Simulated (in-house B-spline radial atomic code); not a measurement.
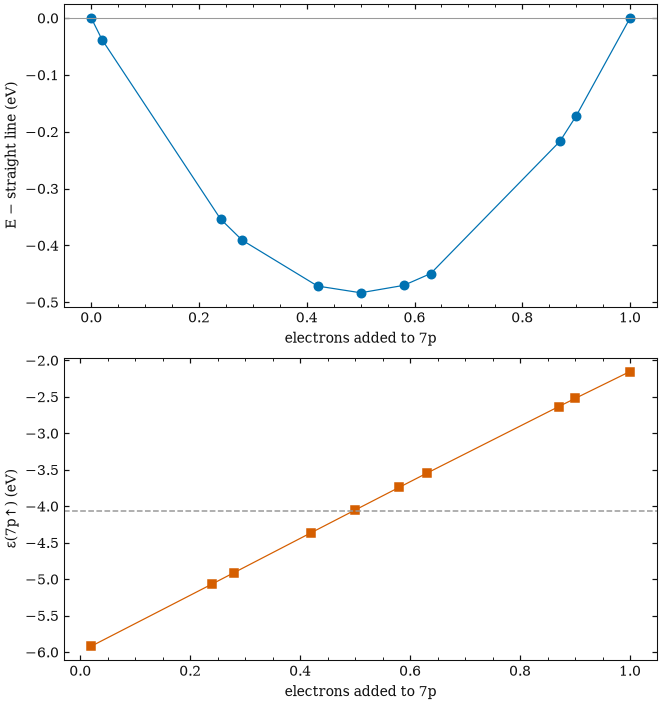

Level of theory: scalar-relativistic (spin-free one-electron X2C) PBEsol, spin-polarised, spherical fractional occupations, Fermi nucleus, basis-set limit. Computed with an in-house B-spline radial code. The occupation of the 7p shell is varied from Lr⁺ ([Rn] 5f14 7s2) to Lr ([Rn] 5f14 7s2 7p1 (high spin)), with spherical fractional occupations. The plot shows the total energy less the straight line between the end points, and the eigenvalue of 7p↑ (the dashed line is minus the energy to take the whole electron out).

**Is the energy convex or concave in the occupation, and by how much?**

The curve is convex (below the straight line), with the largest deviation among the points computed, −0.48 eV, at 0.5. The end points differ by 4.06 eV, the energy to take the electron out. The eigenvalue, which is the slope of the energy (Janak's theorem), moves from −5.92 eV at 0.02 to −2.15 eV at 1; for a straight line it would stay constant, and a parabola would sag by an eighth of this change, scaled to a whole electron, 0.48 eV. Convexity is the mark of the delocalisation error, which puts fractional charges too low; for p, d and f shells the spherical spreading of the fraction adds to it.

Cost: 11 timed runs behind this needed 0.27 to 0.5 s of wall time each (median 0.28 s), on one thread (processor not recorded).
